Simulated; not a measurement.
# Band gap of WSi2N4/WSi2N4 (MoSi2N4 type bilayer) from density functionals to GW

Which level of theory is worth its cost for the gap of WSi2N4/WSi2N4 (MoSi2N4 type bilayer)?

Program: an electronic-structure code. Level of theory: density functionals, hybrids and G0W0, plane waves, PAW. Results are calculated unless marked as measured.

## (1) Starting point

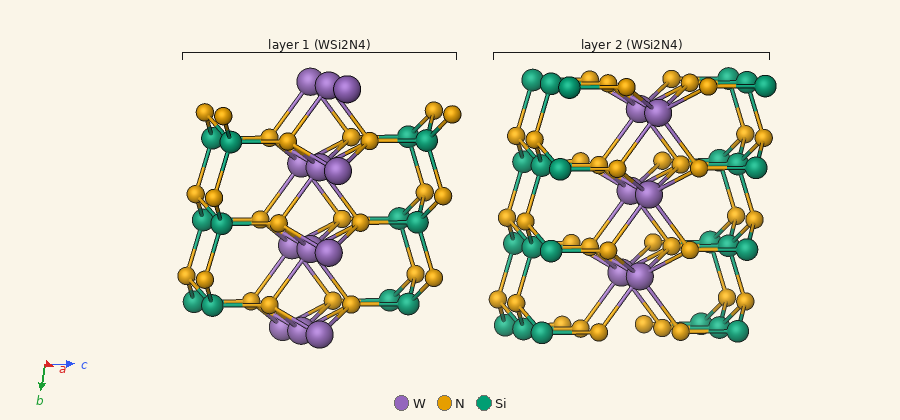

The starting structure, seen from the side, with the c axis across the page (tungsten purple, nitrogen orange, silicon teal). 2×3×1 cells are drawn. Bonds to atoms that aren't drawn are left out. Some periodic images of atoms are drawn too.

The cell holds 14 atoms: 2 W, 8 N and 4 Si. Cell: a = 2.883 Å, b = 2.883 Å, c = 56.600 Å, α = 90.0°, β = 90.0°, γ = 120.0°. It derives from N4Si2W1. Regions: layer 1 (WSi2N4), 7 atoms (1 W, 4 N and 2 Si); layer 2 (WSi2N4), 7 atoms (1 W, 4 N and 2 Si). Vacuum lies along c.

Coordinates:

```xyz
14
Lattice="2.8834 0.0000 0.0000 -1.4417 2.4971 0.0000 0.0000 0.0000 56.6000" Properties=species:S:1:pos:R:3
W     0.0000    0.0000   23.4350
N     0.0000    1.6647   24.6763
N     0.0000    1.6647   22.1925
Si    0.0000    1.6647   26.4097
Si    0.0000    1.6647   20.4574
N     1.4417    0.8324   26.9090
N     1.4417    0.8324   19.9498
W     1.4417    0.8324   33.1650
N     0.0000    0.0000   34.4075
N     0.0000    0.0000   31.9238
Si    0.0000    0.0000   36.1426
Si    0.0000    0.0000   30.1906
N     0.0000    1.6647   36.6502
N     0.0000    1.6647   29.6892
```

The structure was relaxed with PBEsol-D3(BJ). At the settings of the band run the largest force is still 0.09 eV/Å. The runs that relaxed it are not among those shown. Spin-orbit coupling is left out unless a step names it. The Coulomb interaction is cut off across the vacuum.

## (2) PBEsol on the 9×9×1 mesh

The cheap functional maps the bands first; the places of the edges decide which points the dearer methods must see.

This step: DFT, PBEsol, plane waves, PAW; PAW set soft_1.

input.yaml reads:

```yaml
crystal:
  lattice:
    - [2.8834230409, 0.0, 0.0]
    - [-1.4417115205, 2.4971176033, 0.0]
    - [0.0, 0.0, 56.6]
  atoms:
    - { symbol: W, position: [0.0, 0.0, 0.4140451112] }
    - { symbol: "N", position: [0.3333333333, 0.6666666667, 0.435976302] }
    - { symbol: "N", position: [0.3333333333, 0.6666666667, 0.3920936218] }
    - { symbol: Si, position: [0.3333333333, 0.6666666667, 0.4666023862] }
    - { symbol: Si, position: [0.3333333333, 0.6666666667, 0.3614386527] }
    - { symbol: "N", position: [0.6666666667, 0.3333333333, 0.4754239278] }
    - { symbol: "N", position: [0.6666666667, 0.3333333333, 0.3524704008] }
    - { symbol: W, position: [0.6666666667, 0.3333333333, 0.5859537125] }
    - { symbol: "N", position: [0.0, 0.0, 0.6079062639] }
    - { symbol: "N", position: [0.0, 0.0, 0.5640249847] }
    - { symbol: Si, position: [0.0, 0.0, 0.6385613066] }
    - { symbol: Si, position: [0.0, 0.0, 0.5334027474] }
    - { symbol: "N", position: [0.3333333333, 0.6666666667, 0.6475295992] }
    - { symbol: "N", position: [0.3333333333, 0.6666666667, 0.5245443974] }
  periodic: [true, true, false]
kpoints:
  mp_grid: { grid: [9, 9, 1] }
  band_path:
    path:
      - [0, 0, 0]
      - [0.5, 0, 0]
      - [0.3333333333333, 0.3333333333333, 0]
      - [0, 0, 0]
    npoints: 10
hamiltonian:
  xc: pbesol
  pseudopotentials: { kind: paw, paw: { folder: soft_1 }, xc_functional: pbe }
scf:
  occupations: { method: fermi_dirac, width: 0.02 }
  n_extra_bands: 8
output:
  eigenvalues: true
  forces: true
  stress: true
  write_density: true
  write_potential: true
  elf: true
  volumetric_format: npy
```

Command:

```console
$ dft run input.yaml --threads 3 --pin off --max-ram 92160MiB --backend cuda --events-out ev --progress --plain --runs-dir out --devices 1 --max-vram 13GiB
```

Numbers of over 12 decimals in the logs are rounded to 6 here.

Output:

```text
scf.n_extra_bands = 8 over 42 filled bands (N_el = 84.0): the run solves 50 bands
GPUs: using 1 of 1 available (devices: 1).
Engine: dft, x86_64-unknown-linux-gnu
Pseudopotentials: kind: paw
Pseudopotential: W, paw, valence charge 14, recommended cutoff 420 eV (normal), soft_1/W.paw
Pseudopotential: N, paw, valence charge 5, recommended cutoff 420 eV (normal), soft_1/N.paw
Pseudopotential: Si, paw, valence charge 4, recommended cutoff 420 eV (normal), soft_1/Si.paw
Functional definition: PBEsol
  exchange = pbesol_x
  correlation = pbesol_c
device memory: the entry about to start is reckoned to put 5.9 GiB on a device that reports 28.8 GiB free (of which the cap on the GPU budget leaves the run 13.0 GiB)
GPU FFT provider: cuFFT
GPU libraries: cuBLAS 13.8.2, cuFFT 12.4.0, cuSOLVER 12.3.4
Crystal: 14 atoms, lattice volume = 407.534 Å³
Basis set: ecut = 420 eV, 7965 PW (Γ), exchange–correlation on 40×40×768 points (8 copies of the dense FFT grid, shifted against one another)
Bands: 50, of which v1, the nominal top of the filled ones, is band 42 counted from 1 (41 counted from 0)
Symmetry: 6 space group operations
Space group: P3m1 (ITA 156), of the structure as read, at distance tolerance 7.4e-5 Å
k-points: 12 of 81 (time reversal used)
Non-local potential: W, projectors of the file, l = 0: 3, l = 1: 2, l = 2: 2, l = 3: 1
Non-local potential: N, projectors of the file, l = 0: 2, l = 1: 2, l = 2: 1
Non-local potential: Si, projectors of the file, l = 0: 2, l = 1: 2, l = 2: 1
PAW form: soft (Blöchl's): semilocal exchange-correlation on the pseudo side does not see the compensation charge
PAW frozen core: W, regenerated for the run's functional, and the local potential with it (the file was generated under x = pbe(κ = 0.804, μ = 0.219515), c = pbe(β = 0.066725))
PAW frozen core: N, regenerated for the run's functional, and the local potential with it (the file was generated under x = pbe(κ = 0.804, μ = 0.219515), c = pbe(β = 0.066725))
PAW frozen core: Si, regenerated for the run's functional, and the local potential with it (the file was generated under x = pbe(κ = 0.804, μ = 0.219515), c = pbe(β = 0.066725))
PAW one-centre angular grid: W, 590 points (default); XC on 64 Gauss nodes
PAW one-centre angular grid: N, 110 points (default); XC on 64 Gauss nodes
PAW one-centre angular grid: Si, 110 points (default); XC on 64 Gauss nodes
Initial density: superposition of atomic densities (neutral atoms: chi_scale 0, normalization atom)
Initial wavefunctions: pseudopotential atomic-orbital guess
GPU buffer pool allocated for 153600 grid points (all kernels)
GPU transforms: local potential and band sums: pruned to the plane-wave sphere, on 20×20×384
Functional: x = pbesol(κ = 0.804, μ = 0.123457), c = pbesol(β = 0.046)
SCF iter   1: F=—  HF=-26058.045128 eV  |F-HF|=—  |Δ(HF+E_count)|=         —  Δρ=1.03e-1  dr2=4.72e1  ethr=3.10e-3  ⟨swp⟩=14.6  Hψ=4878  notcnv=0
preconditioner: auto → Resta (q_TF=auto, 2.097 Å⁻¹)  ε∞=2.4  [insulator: Δε(μ)=2.371 eV  Ē_g=12.991 eV  σ=0.020 eV  W_gap=1.00  n_scr=36 (ndim 8)  ℏωp=15.2 eV  f_vac=0.642  D(μ)=0.00/eV (n_scr^D=0)  ε∞_Penn≈2.4  vacuum switching on, ρ_ref=1.2e-2 e/Å³]
SCF iter   2: F=—  HF=-26045.519422 eV  |F-HF|=—  |Δ(HF+E_count)|=    1.25e1  Δρ=4.15e-2  dr2=7.26e0  ethr=3.10e-3  ⟨swp⟩=6.4  Hψ=2469  notcnv=0  defer=30
SCF iter   3: F=—  HF=-26044.291639 eV  |F-HF|=—  |Δ(HF+E_count)|=    1.23e0  Δρ=1.81e-2  dr2=9.00e-1  ethr=3.10e-3  ⟨swp⟩=4.8  Hψ=1467  notcnv=0  defer=29
SCF iter   4: F=—  HF=-26044.142965 eV  |F-HF|=—  |Δ(HF+E_count)|=   1.49e-1  Δρ=7.30e-3  dr2=1.50e-1  ethr=1.07e-3  ⟨swp⟩=4.0  Hψ=1283  notcnv=0  defer=31
SCF iter   5: F=—  HF=-26044.121886 eV  |F-HF|=—  |Δ(HF+E_count)|=   2.11e-2  Δρ=1.36e-3  dr2=1.20e-2  ethr=1.79e-4  ⟨swp⟩=4.2  Hψ=1493  notcnv=0  defer=31
SCF iter   6: F=—  HF=-26044.120790 eV  |F-HF|=—  |Δ(HF+E_count)|=   1.10e-3  Δρ=5.01e-4  dr2=1.35e-3  ethr=1.43e-5  ⟨swp⟩=5.1  Hψ=1568  notcnv=0  defer=31
SCF iter   7: F=—  HF=-26044.121123 eV  |F-HF|=—  |Δ(HF+E_count)|=   3.34e-4  Δρ=3.31e-4  dr2=1.47e-3  ethr=1.60e-6  ⟨swp⟩=4.0  Hψ=1520  notcnv=0  defer=31
SCF iter   8: F=—  HF=-26044.121053 eV  |F-HF|=—  |Δ(HF+E_count)|=   7.01e-5  Δρ=9.93e-5  dr2=5.70e-5  ethr=1.60e-6  ⟨swp⟩=2.7  Hψ=893  notcnv=0  defer=31
SCF iter   9: F=—  HF=-26044.121350 eV  |F-HF|=—  |Δ(HF+E_count)|=   2.97e-4  Δρ=4.30e-5  dr2=1.21e-5  ethr=6.79e-8  ⟨swp⟩=3.4  Hψ=1463  notcnv=0  defer=31
SCF iter  10: F=—  HF=-26044.121350 eV  |F-HF|=—  |Δ(HF+E_count)|=   3.07e-7  Δρ=1.44e-5  dr2=1.32e-6  ethr=1.44e-8  ⟨swp⟩=2.9  Hψ=1180  notcnv=0  defer=31
SCF iter  11: F=—  HF=-26044.121350 eV  |F-HF|=—  |Δ(HF+E_count)|=   2.21e-7  Δρ=7.37e-6  dr2=6.52e-7  ethr=1.58e-9  ⟨swp⟩=3.7  Hψ=1534  notcnv=0  defer=31
SCF iter  12: F=—  HF=-26044.121350 eV  |F-HF|=—  |Δ(HF+E_count)|=   6.82e-9  Δρ=3.86e-6  dr2=1.61e-7  ethr=7.76e-10  ⟨swp⟩=2.5  Hψ=952  notcnv=0  defer=31
SCF iter  13: F=-26044.121350 eV  HF=-26044.121350 eV  |F-HF|=6.27e-9  |Δ(HF+E_count)|=   8.15e-9  Δρ=1.45e-6  dr2=9.54e-9  ethr=1.19e-10  ⟨swp⟩=36.2  Hψ=8889  notcnv=0
SCF 1 converged in 13 iterations: F = -26044.121350 eV  dr2 = 9.54e-9
  Residual-converged pass: ⟨swp⟩=1.2  Hψ=654  notcnv=0  max |occ|·‖R‖ = 7.0e-9 eV (tolerance 1.0e-8 eV)  dr2=9.54e-9  dr2_onsite=2.84e-10  max |Δocc| = 0.0e0
[...]
device memory: the entry about to start is reckoned to put 4.2 GiB on a device that reports 30.4 GiB free (of which the cap on the GPU budget leaves the run 13.0 GiB)
NSCF: frozen V_eff on 31 k-points
WARN: The output density's exchange-correlation potential varies sharply where the density is thin. Do not read a vacuum level from v_tot or v_xc, or from such a field of the output density. On a cell that repeats whose density bears no net charge and no dipole along the vacuum's axis use v_es (v_loc + v_h of the components); under efield.dipole_correction with no amplitude use v_es + v_field, which holds any externa [...]
SCF converged after 13 iterations
Free energy (F): -26044.121350 eV
Harris-Foulkes:  -26044.121350 eV  (|F-HF|=6.27e-9)
Internal energy: -26044.121350 eV  (E = F + TS)
E sigma→0 (E₀):  -26044.121350 eV
Fermi energy:    -4.127017 eV
--- Per-component energies (eV) ---
  E_band       = -1731.329412
  E_kinetic    = 2077.025817
  E_local      = -710714.376610  (includes V_loc(G=0)·N_el)
  E_nonlocal   = 320.519188
  E_hartree    = 354176.929576
  E_xc         = -1237.889051
  E_vxc        = -1268.073896  (∫ρ·V_xc dr)
  E_paw        = -19881.971970  (= ΣΔE_a)
  E_vpaw       = -500.270378  (= ΣTr[D̂ρ^β])
  E_aug_tail   = 0.007221  (compensation charges beyond the density's cutoff)
  E_ewald      = 349214.839730
  E_core_change = 0.794749  (= ΣΔE_core)
  E_smearing   = -0.000000  (= −TS)
  E_closure    = 0.000000  (closes the sum)
  Σ components = -26044.121350   (vs F -26044.121350, Δ=0.00e0)
--- Forces (eV/Å), atoms counted from 1 ---
  atom   1  W     -0.00000000     0.00000000    -0.03623820
  atom   2  N      0.00000000    -0.00000000     0.00720554
  atom   3  N      0.00000000    -0.00000000    -0.02210578
  atom   4  Si     0.00000000    -0.00000000    -0.00238571
  atom   5  Si     0.00000000    -0.00000000    -0.08671020
  atom   6  N     -0.00000000     0.00000000     0.00388965
  atom   7  N     -0.00000000     0.00000000    -0.03786813
  atom   8  W     -0.00000000    -0.00000000     0.03622488
  atom   9  N      0.00000000    -0.00000000     0.02211038
  atom  10  N      0.00000000    -0.00000000    -0.00710498
  atom  11  Si     0.00000000    -0.00000000     0.08669623
  atom  12  Si     0.00000000    -0.00000000     0.00208302
  atom  13  N     -0.00000000     0.00000000     0.03787253
  atom  14  N     -0.00000000     0.00000000    -0.00366179
  max |Σ_I F_I| component: 7.44e-6 eV/Å
--- 2D stress c σ (N/m, compression-positive) ---
        7.391533       0.000000       0.000000
        0.000000       7.391533       0.000000
        0.000000       0.000000       0.000000
  P = ½ c Tr σ = 7.3915 N/m
--- Band table (eV; the first three rows and the last of 12) ---
  k-point 0: bands = [... 38 lower, -7.9465, -7.4665, -5.2784, -5.0371, -2.3275, -2.3275, -2.1097, -2.1097, ... 4 higher]
  k-point 1: bands = [... 38 lower, -7.8077, -7.4173, -5.5770, -5.3556, -2.5212, -2.3245, -2.2896, -2.1064, ... 4 higher]
  k-point 2: bands = [... 38 lower, -7.9442, -7.5075, -6.4002, -6.1821, -2.3534, -2.2260, -2.1227, -2.0076, ... 4 higher]
  k-point 11: bands = [... 38 lower, -7.8895, -7.6747, -5.6413, -5.4221, -3.2030, -2.9842, -0.5420, -0.3108, ... 4 higher]
  ° read free of the cell's end (the report's vacuum.weakly_bound_levels)
```

It took 13 s on 1 × NVIDIA H100 80GB HBM3 (shared by 6 runs) with 3 threads of AMD EPYC 7R13 (Zen 3), shared host; peak memory 1.1 GiB.

The column dr2 measures how far the density is from self-consistency, as an energy; F and HF (Harris–Foulkes) agree once it is small.

This step gave:

* filled bands: 42
* gap: 1.834 eV
* valence top at: Γ
* conduction bottom at: K
* least direct gap: 2.219 eV
* cell height: 56.6 Å
* thickness between outer atoms: 16.70 Å
* ionisation potential (top face): 4.927 eV
* electron affinity (top face): 3.093 eV

The gap is indirect, with the least direct gap 0.38 eV higher.

## (3) PBEsol+SOC on the 9×9×1 mesh

The many-body steps leave out spin-orbit coupling, so its effect is taken from a two-component run, with twice the bands.

This step: DFT, PBEsol with spin-orbit coupling, plane waves, PAW; PAW set soft_1.

input.yaml: that of step 2 with these lines changed.

```diff
@@ -24,14 +24,13 @@
   band_path:
-    path:
-      - [0, 0, 0]
-      - [0.5, 0, 0]
-      - [0.3333333333333, 0.3333333333333, 0]
-      - [0, 0, 0]
-    npoints: 10
+    path: [[0.0, 0.0, 0.0], [0.5, 0.0, 0.0], [0.3333333333, 0.3333333333, 0.0]]
+    npoints: 1
 hamiltonian:
   xc: pbesol
-  pseudopotentials: { kind: paw, paw: { folder: soft_1 }, xc_functional: pbe }
+  pseudopotentials: { kind: paw_fr, paw: { folder: soft_1 }, xc_functional: pbe }
 scf:
-  occupations: { method: fermi_dirac, width: 0.02 }
-  n_extra_bands: 8
+  occupations: { method: fixed }
+  n_extra_bands: 16
+magnetization:
+  noncollinear: true
+  spin_orbit: true
 output:
```

Output:

```text
[...]
GPUs: using 1 of 1 available (devices: 1).
[...]
non-collinear run that drives no moment, with spin-orbit: no starting moment large enough to seed its density (crystal.atoms[].spin), no starting occupations that ask for one, no magnetisation constraint and no magnetic field, so the semilocal B_xc is pinned to zero
[...]
GPU FFT provider: cuFFT
GPU libraries: cuBLAS 13.8.2, cuFFT 12.4.0, cuSOLVER 12.3.4
Crystal: 14 atoms, lattice volume = 407.534 Å³
Basis set: ecut = 420 eV, 7965 PW (Γ), exchange–correlation on 40×40×768 points (8 copies of the dense FFT grid, shifted against one another)
Bands: 100, of which v1, the nominal top of the filled ones, is band 84 counted from 1 (83 counted from 0)
Symmetry: 6 space group operations + 6 with time reversal
[...]
k-points: 12 of 81 (time reversal used)
[...]
atom  12  Si     0.00000000    -0.00000000     0.00509376
  atom  13  N     -0.00000000     0.00000000     0.03840054
  atom  14  N     -0.00000000     0.00000000    -0.00421806
  max |Σ_I F_I| component: 3.61e-5 eV/Å
--- 2D stress c σ (N/m, compression-positive) ---
        7.192324       0.000000       0.000000
        0.000000       7.192324       0.000000
        0.000000       0.000000       0.000000
  P = ½ c Tr σ = 7.1923 N/m
--- Band table (eV; the first three rows and the last of 12) ---
  k-point 0: bands = [... 80 lower, -5.2781, -5.2781, -5.0371, -5.0371, -2.5110, -2.5110, -2.2930, -2.2930, ... 12 higher]
  k-point 1: bands = [... 80 lower, -5.5741, -5.5728, -5.3526, -5.3513, -2.6248, -2.6173, -2.4003, -2.3960, ... 12 higher]
  k-point 2: bands = [... 80 lower, -6.3903, -6.3876, -6.1718, -6.1698, -2.4758, -2.4672, -2.2526, -2.2480, ... 12 higher]
  k-point 11: bands = [... 80 lower, -5.8338, -5.6145, -5.4352, -5.2158, -3.2168, -3.2089, -2.9978, -2.9899, ... 12 higher]
  ° read free of the cell's end (the report's vacuum.weakly_bound_levels)
[key lines of the parts left out:]
SCF converged after 12 iterations
Magnetization: |M| = 0.0000 μB,  M = (+0.0000, +0.0000, +0.0000) μB
Free energy (F): -26092.383370 eV
Fermi energy:    -5.037122 eV
```

The job ended after 11 s (1 × NVIDIA H100 80GB HBM3 (shared by 6 runs) with 3 threads; peak memory 1.4 GiB).

Numbers from this step:

| Property | Result |
| --- | --- |
| gap | 1.820 eV |
| valence top at | Γ |
| conduction bottom at | K |
| least direct gap | 1.999 eV |
| cell height | 56.6 Å |
| thickness between outer atoms | 16.70 Å |
| ionisation potential (top face) | 4.927 eV |
| electron affinity (top face) | 3.107 eV |

The gap stands −0.01 eV against PBEsol.

(Part 1 of 2 ends here.)

[Paths, hosts, dates, memory and timing lines, banners, echoed tables and standing remarks are left out of the program output.]

[Logs are printed without paths, hosts, clocks, repeated set-up lines and the standing remarks that a program may print on its own settings, such as how far it seeks lower states.]

[Runs of the session that timed out or met a known fault of the program may be left out.]

[Cells called generated may have been cut or substituted from an entry of the Crystallography Open Database or the Materials Project.]

[Hosts, paths, dates, database ids (printed as entryN), source tags and the programs' standing remarks are cut or masked in the printed files.]
